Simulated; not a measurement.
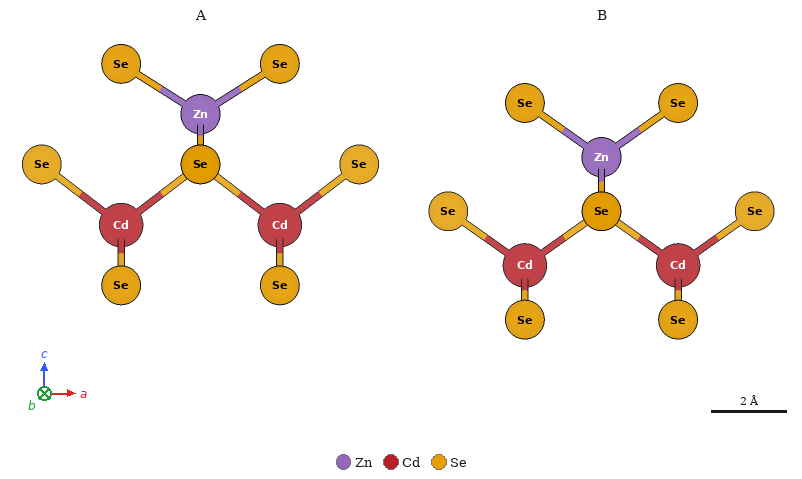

Two geometries of crystalline Zn$_{2}$Cd$_{3}$Se$_{5}$ (a generated structure, set up in I-4m2) (coarse preliminary run), drawn at one scale. One is the start of a relaxation, the other its converged end. The picture is a ball-and-stick view of the atoms within 4.2 Å of the atom that moves most (axes of the conventional cell (2 times the calculation's cell)), seen along the b axis. Lengths and directions refer to the drawn axes.

Method: DFT PBE, scalar-relativistic, plane waves, PAW. Settings: plane-wave cutoff 420 eV; k-point mesh 6 × 6 × 6; occupations gaussian; smearing width 0.1 eV; no spin polarisation; cell and atoms relaxed; force threshold 0.04 eV/Å; at most 70 steps.

Which of the two is the end point?

Answer. Structure A is the relaxed one. The largest moves relative to the cell, 0.22 Å, are those of Se atoms. Largest moves by element: Se 0.22 Å, Cd 0.10 Å, Zn 0.05 Å. Cell: a = b 4.094 → 4.241 Å (+3.6 %), c 28.949 → 30.169 Å (+4.2 %). Volume +11.8 %. Near-neighbour distances that change, for instance: Cd–Se 2.507 → 2.669 Å. Among the angles between lasting bonds that change: Zn–Se–Zn 109.5° → 115.3°, Se–Zn–Se 109.5° → 115.3°, Se–Cd–Se 109.5° → 105.2°. The space group stays I-4m2 (No. 119). The energy falls by 1.104 eV per cell of the calculation in 2 accepted moves (3 points after the start). Largest force component: 1.6 eV/Å at the start, 0.021 eV/Å at the end. The pressure goes from 8.12 to 0.00 GPa. The SCF was repeated once at an unchanged geometry on a basis and grid sized afresh for the cell, which shifted the energy by 6.8 meV per cell of the calculation at most.

Run time: the PBE cell relaxation behind this (10 atoms in its input) took 2.8 min (wall time) on 4 threads of Intel Xeon at 2.5 GHz (Skylake/Cascade Lake), with a peak memory of 1.2 GiB. Launch command: `dft run input.yaml --threads 4 --pin off --max-ram 8192MiB --backend cpu --events-out ev --progress --plain --runs-dir out`. The host was shared with other jobs. The program was a development build.
